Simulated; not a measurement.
# Simulated STM of Nb(100)-(2x1)-Mn, top site, part 2 of 3

Wanted: filled- and empty-state images of Nb(100)-(2x1)-Mn, top site.

Plane-wave DFT, PBE, built-in PAW (the session's first sound run).

So far: The structure; Relaxation.

**2. Relaxation (continued)**

Site moment by atom:

```
atom  site moment (μB)
 Nb1              0.03
 Nb2              0.01
 Nb3             -0.01
 Nb4             -0.01
 Nb5              0.03
 Nb6              0.02
 Nb7              0.04
 Nb8              0.04
 Nb9             -0.41
Nb10             -0.06
Mn11              3.75
```

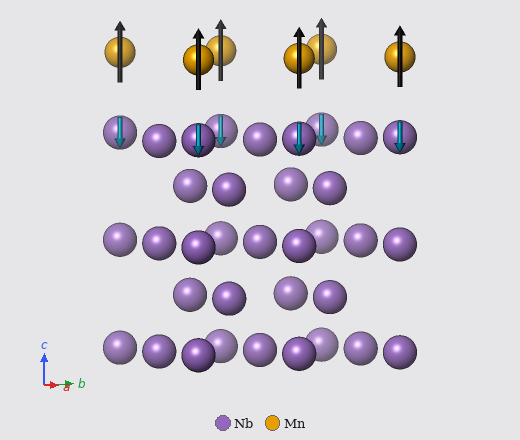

Site moment as arrows, the longest 3.75 μB. Up and down stand for the sign. Arrows give size and sign along the axis of quantisation, drawn up and down the page. Each arrow also spans its atom, so small moments look longer than they are. The two directions have two colours. 1×2×1 cells are drawn. Some periodic images of atoms are drawn too.

The relaxation took 7 steps and lowered the energy by 0.50 eV; the largest force on the free atoms ends at 0.0088 eV/Å.

The work function of the upper face is 3.42 eV.

**3. Band densities for the images**

This step: plane-wave DFT, PBE, built-in PAW; Tersoff-Hamann images.

In the Tersoff-Hamann model the current follows the density of the states between the Fermi level and the bias, at the tip's place. That density is a faint tail, so the mesh is dense, empty bands are added and converged tightly, and narrow windows give the spectrum.

File input.yaml:

```yaml
crystal:
  lattice:
    - [6.6, 0.0, 0.0]
    - [0.0, 3.3, 0.0]
    - [0.0, 0.0, 26.6900058252]
  atoms:
    - { symbol: Nb, position: [0.0, 0.0, 0.3184712681] }
    - { symbol: Nb, position: [0.5, 0.0, 0.3184712681] }
    - { symbol: Nb, position: [0.25, 0.5, 0.3802921613] }
    - { symbol: Nb, position: [0.75, 0.5, 0.3802921613] }
    - { symbol: Nb, position: [0.0, 0.0, 0.4419470018] }
    - { symbol: Nb, position: [0.5, 0.0, 0.4422444777] }
    - { symbol: Nb, position: [0.2518870679, 0.5, 0.5050303925] }
    - { symbol: Nb, position: [0.7481129321, 0.5, 0.5050303925] }
    - { symbol: Nb, position: [0.0, 0.0, 0.5647014911] }
    - { symbol: Nb, position: [0.5, 0.0, 0.5594074767] }
    - { symbol: Mn, position: [0.0, 0.0, 0.6565664052], spin: 3.5 }
magnetization:
  spin_polarized: true
kpoints:
  mp_grid: { grid: [10, 18, 1] }
hamiltonian:
  xc: pbe
scf:
  occupations: { method: fermi_dirac, width: 0.05 }
  convergence: { dr2_threshold: 1.0e-09 }
  n_extra_bands: 23
efield:
  axis: 3
  dipole_correction: true
  ramp_position: 0.97
  ramp_width: 0.06
output:
  band_densities:
    - { e_range: [-0.05, 0] }
    - { e_range: [-0.4, 0] }
    - { e_range: [-1.2, 0] }
    - { e_range: [0, 0.05] }
    - { e_range: [0, 0.4] }
    - { e_range: [0, 1.2] }
    - { e_range: [-2.0, -1.8] }
    - { e_range: [-1.8, -1.6] }
    - { e_range: [-1.6, -1.4] }
    - { e_range: [-1.4, -1.2] }
    - { e_range: [-1.2, -1.0] }
    - { e_range: [-1.0, -0.8] }
    - { e_range: [-0.8, -0.6] }
    - { e_range: [-0.6, -0.4] }
    - { e_range: [-0.4, -0.2] }
    - { e_range: [-0.2, 0.0] }
    - { e_range: [0.0, 0.2] }
    - { e_range: [0.2, 0.4] }
    - { e_range: [0.4, 0.6] }
    - { e_range: [0.6, 0.8] }
    - { e_range: [0.8, 1.0] }
    - { e_range: [1.0, 1.2] }
    - { e_range: [1.2, 1.4] }
    - { e_range: [1.4, 1.6] }
    - { e_range: [1.6, 1.8] }
    - { e_range: [1.8, 2.0] }
  band_residual_tolerance: 0.0001
  dos: { projected: true, e_range: [-5, 4] }
  write_potential: true
  write_density: true
  volumetric_format: npy
```

Run with:

```bash
dft run input.yaml --threads 4 --pin off --max-ram 6144MiB --backend cpu --events-out ev --progress --plain --runs-dir out
```

Numbers of over 12 decimals in the logs are rounded to 6 here.

Output:

```text
[...]
Crystal: 11 atoms, lattice volume = 581.308 Å³
Basis set: ecut = 420 eV, 11405 PW (Γ)
Bands: 96, of which v1, the nominal top of the filled ones, is band 73 counted from 1 (72 counted from 0)
Symmetry: 4 space group operations
k-points: 60 of 180
[...]
Starting moments: Σ|m| = 3.5 μB on 1 of 11 sites
[...]
SCF iter   1: F=—  HF=-49425.269278 eV  |F-HF|=—  |Δ(HF+E_count)|=         —  Δρ=3.25e-2 (↑3.25e-2 ↓3.22e-2)  dr2=1.46e2  dr2_m=1.53e0  M=4.544 μB ∫|m|=4.919 μB  β_m=1.00  ethr=3.10e-3  p=-0.000 e·Å  D=-1.87e-8 V/Å  ΔV_dip=0.00 eV  dr2_dipole=2.09e-1  V_vac-E_F(+/−)=6.50/6.50 eV  ⟨swp⟩=9.7  Hψ=56159  notcnv=0  defer=137
[...]
SCF iter  18: F=-49413.022127 eV  HF=-49413.022127 eV  |F-HF|=1.46e-11  |Δ(HF+E_count)|=  8.00e-10  Δρ=1.40e-7 (↑1.40e-7 ↓1.06e-7)  dr2=1.76e-10  dr2_m=6.08e-11  M=3.744 μB ∫|m|=5.538 μB  ethr=1.00e-12  p=0.034 e·Å  D=1.06e-2 V/Å  ΔV_dip=-0.28 eV  dr2_dipole=2.38e-13  V_vac-E_F(+/−)=3.44/3.72 eV  ⟨swp⟩=20.4  Hψ=60100  notcnv=0
SCF 1 converged in 18 iterations: F = -49413.022127 eV  dr2 = 1.76e-10
[...]
WARN: The input density's exchange-correlation potential varies sharply where the density is thin. Do not read a vacuum level from v_tot or v_xc, or from such a field of the output density. On a cell that repeats whose density bears no net charge and no dipole along the vacuum's axis use v_es (v_loc + v_h of the components); under efield.dipole_correction with no amplitude use v_es + v_field, which holds any external [...]
NSCF: frozen V_eff on 44 k-points
efield: sawtooth ramp at fractional position 0.9700 (kept from the solve that this one continues, or follows in the run), width 0.0600; the density the first Hamiltonian is built on has a dipole p = 0.034 e·Å; the dipole correction subtracts the counter field D = 1.06e-2 V/Å, which shifts the + side's vacuum level by -0.28 eV against the − side's; the planar-averaged density in the ramp window peaks in size at 7.3e-7 e/Å³
SCF converged after 18 iterations
Magnetization: 3.7437 μB (74.3719 up, 70.6281 down)
Absolute magnetization: 5.5399 μB (∫|ρ↑−ρ↓|, with the PAW one-centre terms)
[...]
Per-site moments (μB) at R_I (Å): [(0.016428, 1.178877), (-0.00678311, 1.178877), (-0.00875998, 1.177823), (-0.00875998, 1.177823), (0.028439, 1.177823), (0.021887, 1.179713), (0.039209, 1.130461), (0.039209, 1.130461), (-0.418254, 1.011398), (-0.064436, 1.130461), (3.763983, 1.011398)]
Free energy (F): -49413.022127 eV
[...]
Internal energy: -49412.906702 eV  (E = F + TS)
E sigma→0 (E₀):  -49412.964415 eV
Entropy (-TS):   -0.115425 eV (-10.493 meV/atom)
Fermi energy:    3.688451 eV
Dipole field:    D = 0.010557 V/Å  (p = 0.033914 e·Å, saw-weighted, corrected)
Work function:   Φ+ = 3.4365 eV   Φ− = 3.7183 eV
[...]
--- Band table (eV; the first three rows and the last of 120) ---
  k-point 0 ↑: bands = [... 69 lower, 3.3109, 3.6035, 3.7541, 3.8702, 3.8706, 4.0902, 4.0905, 4.1067, ... 19 higher]
  k-point 1 ↑: bands = [... 69 lower, 3.5997, 3.6182, 3.7056, 3.7853, 3.8211, 3.8985, 4.1193, 4.1280, ... 19 higher]
  k-point 2 ↑: bands = [... 69 lower, 3.5564, 3.5630, 3.5755, 3.6155, 3.7502, 3.9374, 4.0883, 4.1826, ... 19 higher]
  k-point 59 ↓: bands = [... 69 lower, 3.5706, 3.6755, 3.9036, 3.9436, 4.0141, 4.0180, 4.1062, 4.5657, ... 19 higher]
--- Band densities, each state counted as filled ---
  window                                       electrons  max residual (eV)  cut levels
  e_range: [-0.05, 0]                0.261111 + 0.333333             2.7e-6           0
  e_range: [-0.4, 0]                 2.727778 + 3.361111             3.1e-6           0
  e_range: [-1.2, 0]                 8.700000 + 9.355556             3.1e-6           0
  e_range: [0, 0.05]                 0.433333 + 0.388889             4.1e-6           0
  e_range: [0, 0.4]                  2.694444 + 3.172222             6.9e-6           0
  e_range: [0, 1.2]                  7.816667 + 9.527778             3.5e-5           1
  e_range: [-2, -1.8]                1.455556 + 1.044444             2.5e-6           0
  e_range: [-1.8, -1.6]              1.316667 + 1.655556             2.5e-6           0
  e_range: [-1.6, -1.4]              1.855556 + 1.838889             2.0e-6           0
  e_range: [-1.4, -1.2]              1.616667 + 1.816667             1.8e-6           0
  e_range: [-1.2, -1]                1.694444 + 1.777778             2.9e-6           0
  e_range: [-1, -0.8]                1.483333 + 1.255556             3.0e-6           0
  e_range: [-0.8, -0.6]              1.483333 + 1.438889             2.9e-6           0
  e_range: [-0.6, -0.4]              1.311111 + 1.522222             3.1e-6           0
  e_range: [-0.4, -0.2]              1.450000 + 1.772222             3.1e-6           0
  e_range: [-0.2, 0]                 1.277778 + 1.588889             3.1e-6           0
  e_range: [0, 0.2]                  1.466667 + 1.588889             6.9e-6           0
  e_range: [0.2, 0.4]                1.227778 + 1.583333             6.8e-6           0
  e_range: [0.4, 0.6]                1.416667 + 1.600000             3.4e-5           0
  e_range: [0.6, 0.8]                1.361111 + 1.638889             3.5e-5           0
  e_range: [0.8, 1]                  1.266667 + 1.850000             3.3e-5           0
  e_range: [1, 1.2]                  1.077778 + 1.266667             3.0e-5           1
  e_range: [1.2, 1.4]                0.850000 + 1.094444             3.4e-5           1
  e_range: [1.4, 1.6]                1.088889 + 1.711111             3.5e-5           0
  e_range: [1.6, 1.8]                1.522222 + 1.461111             3.4e-5           0
  e_range: [1.8, 2]                  1.494444 + 1.688889             3.4e-5           0
```

The job ended after 9.6 min (4 threads of Arm Neoverse V2, shared host; peak memory 4.3 GiB; 38 min of CPU time).

In the SCF lines HF is the Harris–Foulkes energy and dr2 the Hartree energy of the density residual, in eV; the loop may stop once dr2 is under the threshold and the program's other checks hold. Hψ counts applications of the Hamiltonian.

Numbers from this step:

- energy at zero smearing: -49412.9644 eV
- total moment: 3.744 μB
- work function, upper face: 3.437 eV
- dipole along the normal: 0.03391 e·Å
- decay constant at -0.05 V: 1.011 Å⁻¹
- decay constant at -0.4 V: 1.023 Å⁻¹
- decay constant at -1.2 V: 1.066 Å⁻¹
- decay constant at +0.05 V: 1.045 Å⁻¹
- decay constant at +0.4 V: 1.017 Å⁻¹
- decay constant at +1.2 V: 0.8548 Å⁻¹
- step between the vacuum levels: -0.2818 eV

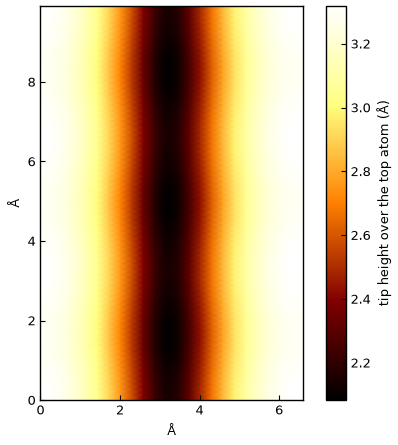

Tip height over the top atom over a1 and a2. Constant current at the density 1.005e-04 e/Å^3, sample bias +0.4 V, tip polarisation 0.4 along the up spin. The cell is repeated, with its origin at the lower left corner.

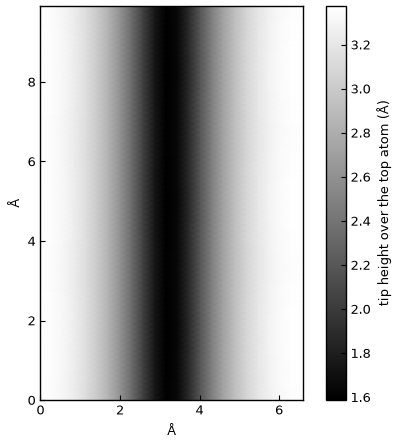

Tip height over the top atom over a1 and a2. Constant current at the density 1.338e-05 e/Å^3, sample bias -0.05 V. The cell is repeated, with its origin at the lower left corner.

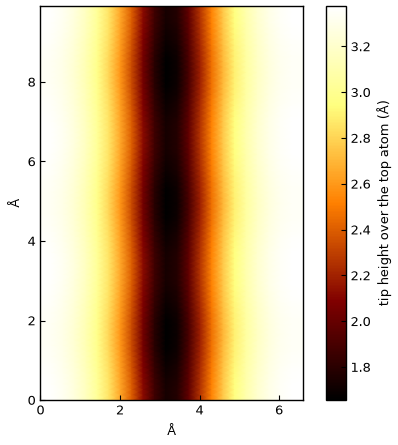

Tip height over the top atom over a1 and a2. Constant current at the density 1.110e-04 e/Å^3, sample bias -0.4 V. The cell is repeated, with its origin at the lower left corner.

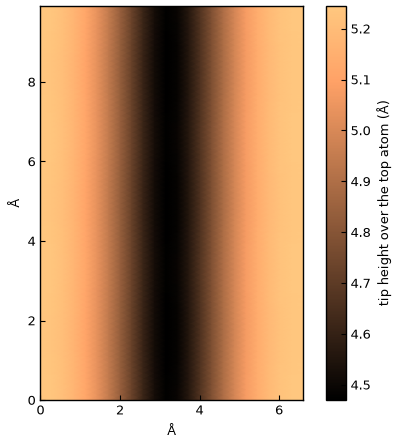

Tip height over the top atom over a1 and a2. Constant current at the density 1.860e-06 e/Å^3, sample bias -0.4 V. The cell is repeated, with its origin at the lower left corner.

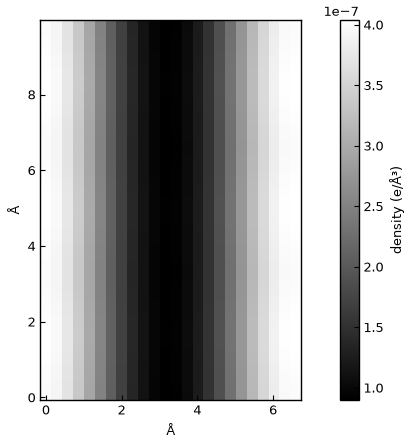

Density over a1 and a2. Constant height 5 Å over the top atom, sample bias -0.05 V. The cell is repeated, with its origin at the lower left corner.

Local density of states 4 A over the top atom against energy, zero at the Fermi level; values in e/(Å³ eV):

```
energy (eV)  mean over the cell  over Mn (atom 11)
      -1.90              1.9e-5             3.8e-5
      -1.70              2.4e-5             5.0e-5
      -1.50              1.6e-5             3.1e-5
      -1.30              4.8e-6             1.0e-5
      -1.10              5.9e-6             1.1e-5
      -0.90              8.9e-6             1.9e-5
      -0.70              1.5e-5             3.0e-5
      -0.50              1.9e-5             3.6e-5
      -0.30              3.3e-5             6.5e-5
      -0.10              4.2e-5             7.9e-5
      -0.03              3.7e-5             6.9e-5
       0.03              4.7e-5             9.0e-5
       0.10              4.2e-5             7.8e-5
       0.30              3.4e-5             5.7e-5
       0.50              5.6e-5             1.1e-4
       0.70              1.2e-4             1.9e-4
       0.90              1.6e-4             2.5e-4
       1.10              3.0e-4             5.2e-4
       1.30              2.7e-4             5.1e-4
       1.50              6.3e-4            0.00112
       1.70              9.5e-4            0.00158
       1.90              9.4e-4            0.00161
```

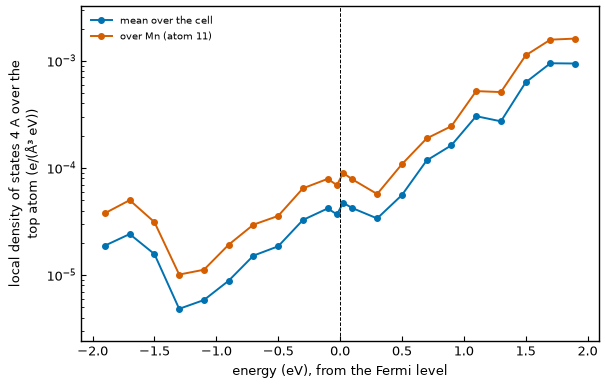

Local density of states 4 A over the top atom, plotted against energy.

Spin polarisation of the vacuum states at 4 A against energy, zero at the Fermi level:

```
energy (eV)  mean over the cell  over Mn (atom 11)
      -1.90               0.843              0.836
      -1.70              -0.373             -0.390
      -1.50              -0.307             -0.308
      -1.30              0.0867             0.0284
      -1.10               0.277              0.215
      -0.90               0.269              0.211
      -0.70              0.0559             -0.111
      -0.50             -0.0776             -0.167
      -0.30              -0.103             -0.105
      -0.10              -0.287             -0.317
      -0.03              -0.287             -0.292
       0.03              -0.268             -0.288
       0.10              -0.458             -0.510
       0.30             -0.0792             -0.215
       0.50               0.444              0.481
       0.70               0.256              0.434
       0.90               0.283              0.560
       1.10               0.485              0.598
       1.30               0.199              0.240
       1.50              -0.149            -0.0695
       1.70              0.0603             0.0545
       1.90             -0.0229            -0.0652
```

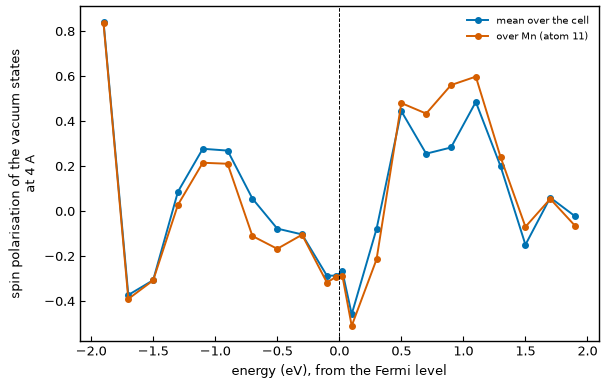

Spin polarisation of the vacuum states at 4 A against energy.

States from 0 to 0.05 eV. The planar mean of the window's density by height over the top atom:

```
height over the top atom (Å)  planar mean of the window's density (e/Å³)
                        1.50                                      3.2e-4
                        1.75                                      2.1e-4
                        2.00                                      1.3e-4
                        2.25                                      8.3e-5
                        2.50                                      5.1e-5
                        2.75                                      3.1e-5
                        3.00                                      1.9e-5
                        3.25                                      1.1e-5
                        3.50                                      6.7e-6
                        3.75                                      4.0e-6
                        4.00                                      2.4e-6
                        4.25                                      1.4e-6
                        4.50                                      8.2e-7
                        4.75                                      4.9e-7
                        5.00                                      2.9e-7
                        5.25                                      1.7e-7
                        5.50                                      9.9e-8
                        5.75                                      5.8e-8
                        6.00                                      3.4e-8
                        6.25                                      2.0e-8
                        6.50                                      1.2e-8
                        6.75                                      7.1e-9
                        7.00                                      4.2e-9
                        7.25                                      2.5e-9
```

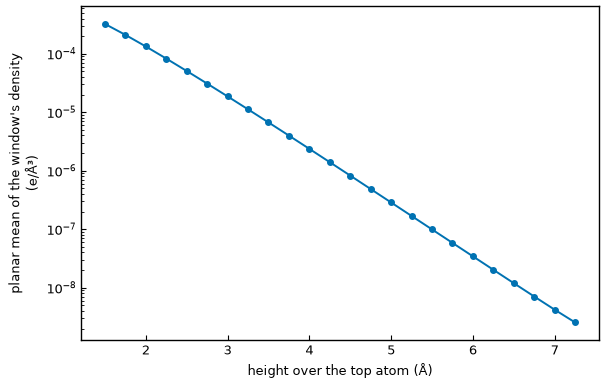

Planar mean of the window's density, plotted against height over the top atom.

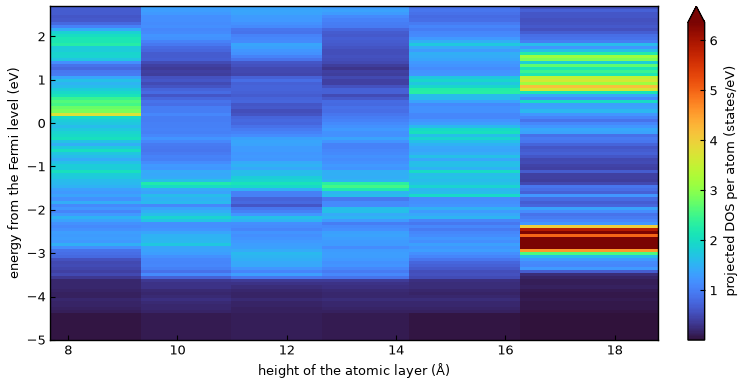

Projected DOS per atom over height of the atomic layer and energy from the Fermi level. Layers: Nb2 Nb2 Nb2 Nb2 Nb2 Mn from below.

Site moment by atom:

```
atom  site moment (μB)
 Nb1              0.02
 Nb2             -0.01
 Nb3             -0.01
 Nb4             -0.01
 Nb5              0.03
 Nb6              0.02
 Nb7              0.04
 Nb8              0.04
 Nb9             -0.42
Nb10             -0.06
Mn11              3.76
```

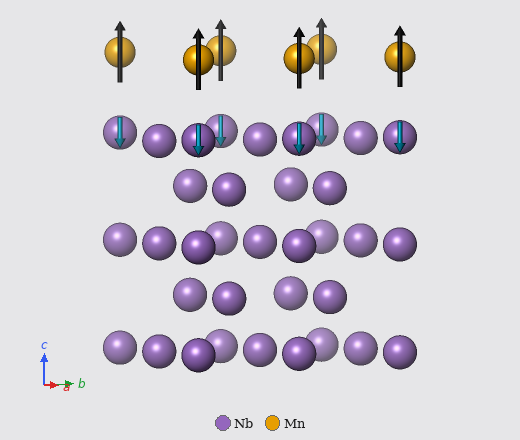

Site moment as arrows, the longest 3.76 μB. Up and down stand for the sign. Arrows give size and sign along the axis of quantisation, drawn up and down the page. Each arrow also spans its atom, so small moments look longer than they are. The two directions have two colours. 1×2×1 cells are drawn. Some periodic images of atoms are drawn too.

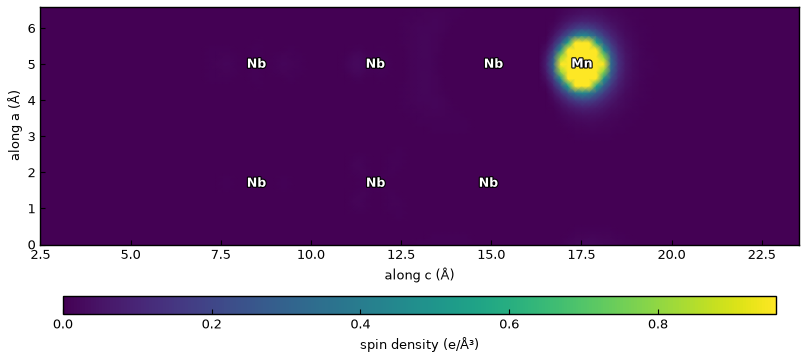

Spin density in the ca plane at fractional y = 0.000, with atoms of Nb and Mn within 0.2 Å of it. The map starts off the cell's origin, so that atoms lie inside it. The far vacuum is left out of the map.

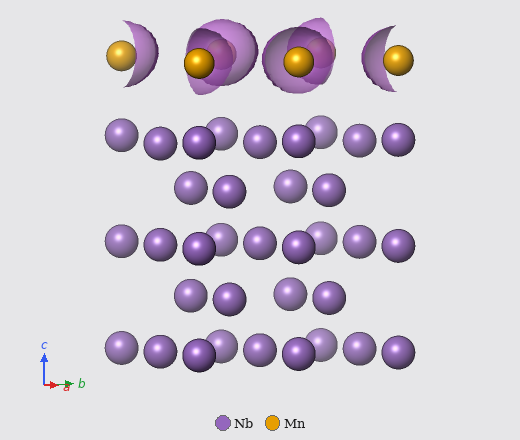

Surface of spin density = 0.1 e/Å³, which holds about 70 % of the integral of its size. 1×2×1 cells are drawn.

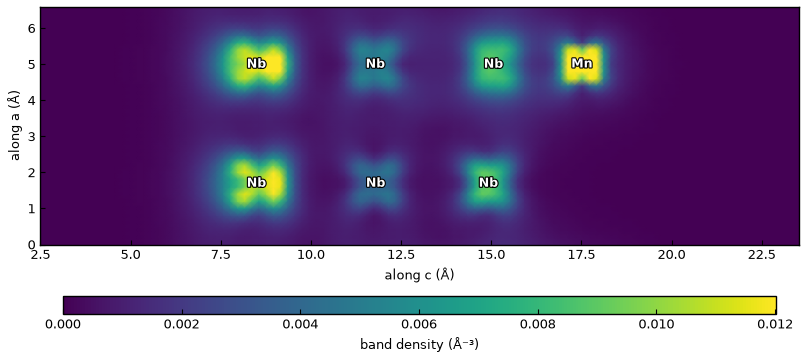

Band density in the ca plane at fractional y = 0.000, with atoms of Nb and Mn within 0.2 Å of it. The map starts off the cell's origin, so that atoms lie inside it. The far vacuum is left out of the map.

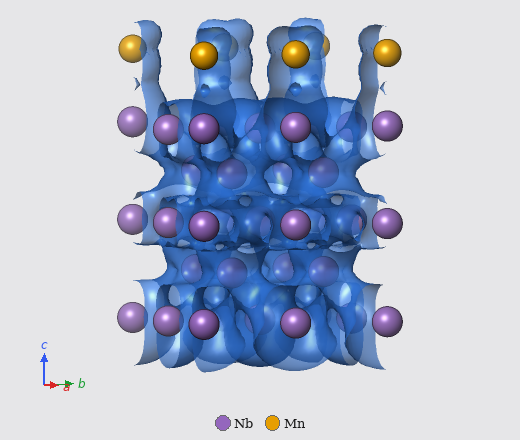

Surface of band density = 0.0019 Å⁻³, which holds about 70 % of the integral of its size. 1×2×1 cells are drawn.

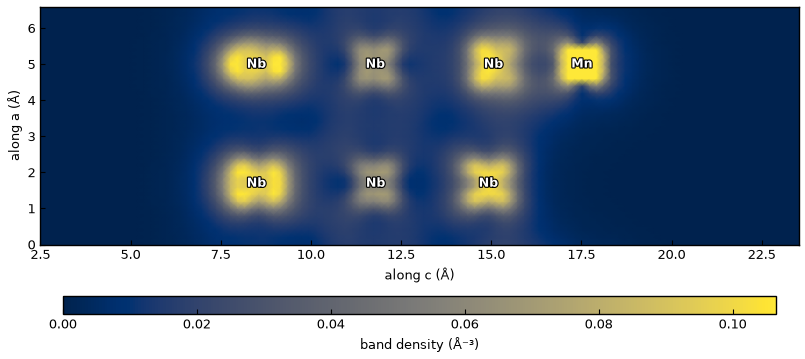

Band density in the ca plane at fractional y = 0.000, with atoms of Nb and Mn within 0.2 Å of it. The map starts off the cell's origin, so that atoms lie inside it. The far vacuum is left out of the map.

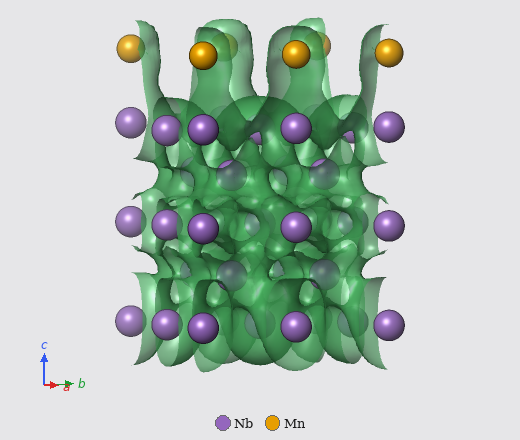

Surface of band density = 0.02 Å⁻³, which holds about 70 % of the integral of its size. 1×2×1 cells are drawn.

By hand: a state at energy E under a flat barrier decays with κ = 0.512 √(barrier in eV) Å⁻¹. For the window at +0.05 V the mean barrier is 3.44 − (+0.03) = 3.41 eV, so κ = 0.95 Å⁻¹ for states at the zone centre; the fit gives 1.05 Å⁻¹. It is larger, as for states with momentum along the surface, which decay faster.

Over the biases and setpoints the corrugation runs from 0.58 to 1.8 Å.

[end of part 2 of 3]

[Logs are printed without paths, hosts, clocks, repeated set-up lines and the standing remarks that a program may print on its own settings, such as how far it seeks lower states.]

[Hosts, paths, dates, database ids (printed as entryN), source tags and the programs' standing remarks are cut or masked in the printed files.]
